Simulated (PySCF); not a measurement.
**C8H15F: NMR shielding calculation**

The run: NMR shielding calculation of C8H15F. Method and program: GIAO HF/6-31G* NMR shielding, non-relativistic, gas phase (PySCF 2.14.0).

The geometry comes from this level: GFN1-xTB. Figures and captions count atoms from 1; the log counts them from 0 in places.

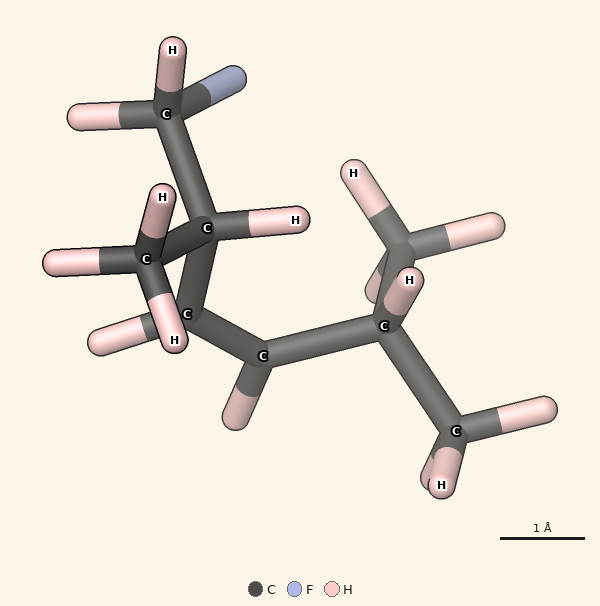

Fig. 1: The structure as given in the input (stick view, seen at a tilt). Bond lengths as drawn: C–C 1.33 to 1.54 Å, C–F 1.37 Å and C–H 1.09 to 1.10 Å.

Input
```
{"job": {"xc": "HF", "basis": "6-31G*", "kind": "nmr", "pop": false}, "charge": 0, "multiplicity": 1}
C     -2.692210     1.100822    -0.365659
C     -1.540071     0.267646     0.207815
C     -2.078685    -0.851496     1.110528
C     -0.734107    -0.339151    -0.910306
C      0.588945    -0.378563    -1.012655
C      1.584016     0.181757    -0.028070
C      2.725894     0.894611    -0.760158
C      2.151973    -0.947953     0.836080
F      1.154111    -1.442782     1.635356
H     -3.361024     0.475244    -0.958688
H     -3.266635     1.554888     0.442439
H     -2.301578     1.894070    -1.003904
H     -0.909327     0.925397     0.819910
H     -1.248415    -1.416844     1.532271
H     -2.665106    -0.426523     1.925716
H     -2.712442    -1.532276     0.540567
H     -1.329868    -0.809379    -1.689730
H      1.038840    -0.879387    -1.867149
H      1.098165     0.895911     0.647504
H      3.427582     1.323351    -0.043917
H      2.325040     1.697675    -1.378032
H      3.265094     0.197874    -1.403566
H      2.524548    -1.781832     0.229788
H      2.943527    -0.583295     1.501415
```

The first line tells a small driver script what to run in PySCF; the rest is the geometry in Å.

Launch command:
```bash
OMP_NUM_THREADS=1 python <driver script> task.json out
```

The program's output
```
final grid: 181848 points
cycle   1  E = -410.9635689095  dE =  1.736e+00  |g| = 6.514e-01  |ddm| = 3.985e+00
cycle   2  E = -411.0698466412  dE = -1.063e-01  |g| = 3.143e-01  |ddm| = 7.461e-01
cycle   3  E = -411.0880799161  dE = -1.823e-02  |g| = 8.432e-02  |ddm| = 2.724e-01
cycle   4  E = -411.0900515982  dE = -1.972e-03  |g| = 1.162e-02  |ddm| = 1.051e-01
cycle   5  E = -411.0900925405  dE = -4.094e-05  |g| = 3.560e-03  |ddm| = 1.820e-02
cycle   6  E = -411.0900975913  dE = -5.051e-06  |g| = 1.344e-03  |ddm| = 5.719e-03
cycle   7  E = -411.0900982363  dE = -6.450e-07  |g| = 3.694e-04  |ddm| = 2.139e-03
cycle   8  E = -411.0900983063  dE = -7.002e-08  |g| = 1.212e-04  |ddm| = 7.006e-04
cycle   9  E = -411.0900983138  dE = -7.504e-09  |g| = 3.011e-05  |ddm| = 2.649e-04
cycle  10  E = -411.0900983144  dE = -5.846e-10  |g| = 1.287e-05  |ddm| = 6.610e-05
converged SCF energy = -411.0900983144

GIAO shielding tensors (ppm)
atom      isotropic    diamagn.    paramagn.     s11        s22        s33       span
  0 C      178.883     246.828     -67.945    167.722    171.179    197.748     30.026
  1 C      175.836     240.916     -65.080    168.815    177.669    181.023     12.208
  2 C      179.093     247.730     -68.636    164.048    175.083    198.150     34.102
  3 C       64.051     254.664    -190.613    -54.323     85.943    160.532    214.855
  4 C       76.023     254.782    -178.759    -33.159    100.840    160.387    193.546
  5 C      170.131     241.778     -71.646    159.494    170.317    180.583     21.089
  6 C      185.129     246.360     -61.232    173.224    181.742    200.421     27.197
  7 C      123.089     236.644    -113.555     91.385    111.632    166.250     74.865
  8 F      450.019     477.357     -27.338    417.408    444.362    488.286     70.877
  9 H       31.917      31.153       0.764     28.456     29.989     37.306      8.850
 10 H       31.687      30.926       0.761     27.412     29.376     38.273     10.861
 11 H       31.693      30.186       1.507     26.991     30.126     37.961     10.970
 12 H       30.293      32.955      -2.662     26.198     29.579     35.101      8.903
 13 H       31.272      30.522       0.750     25.081     31.533     37.203     12.122
 14 H       31.887      31.795       0.091     27.820     29.356     38.484     10.664
 15 H       32.117      31.898       0.219     28.875     30.016     37.461      8.586
 16 H       27.119      32.529      -5.410     25.020     26.106     30.229      5.209
 17 H       27.546      32.507      -4.962     25.085     27.232     30.321      5.235
 18 H       29.889      32.395      -2.506     25.907     29.902     33.858      7.951
 19 H       31.897      30.253       1.644     27.181     29.571     38.938     11.758
 20 H       31.658      29.706       1.952     27.095     30.125     37.753     10.658
 21 H       32.149      30.478       1.671     28.257     30.169     38.021      9.763
 22 H       28.724      29.234      -0.509     24.447     29.204     32.523      8.076
 23 H       28.397      29.335      -0.938     23.371     29.664     32.155      8.784
```

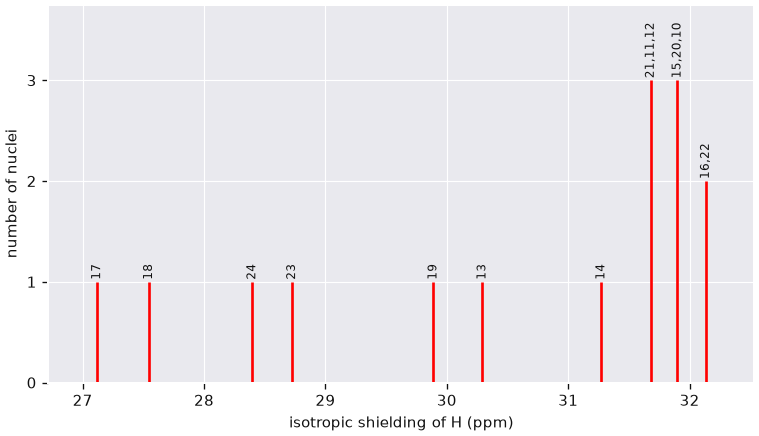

Fig. 2: Isotropic shieldings of the hydrogen nuclei in this fixed geometry, labelled by atom number; shielding grows to the right, so chemical shift grows to the left. The least shielded is H17 (27.1 ppm), the most shielded H22 (32.1 ppm).

Summary

| quantity | value |
| --- | --- |
| outcome | converged |
| total energy | −411.090098 hartree |
| HOMO | −9.32 eV |
| LUMO | 5.02 eV |
| dipole moment | 1.72 D |
| isotropic shielding, C | 64.1 to 185.1 ppm |
| isotropic shielding, F | 450.0 ppm |
| isotropic shielding, H | 27.1 to 32.1 ppm |
| hardware | 1 CPU thread, shared host |
| wall time | 11 s |
| peak memory | 0.88 GiB |

Hardware: one thread of Arm Neoverse V1. The machine was shared with other jobs.
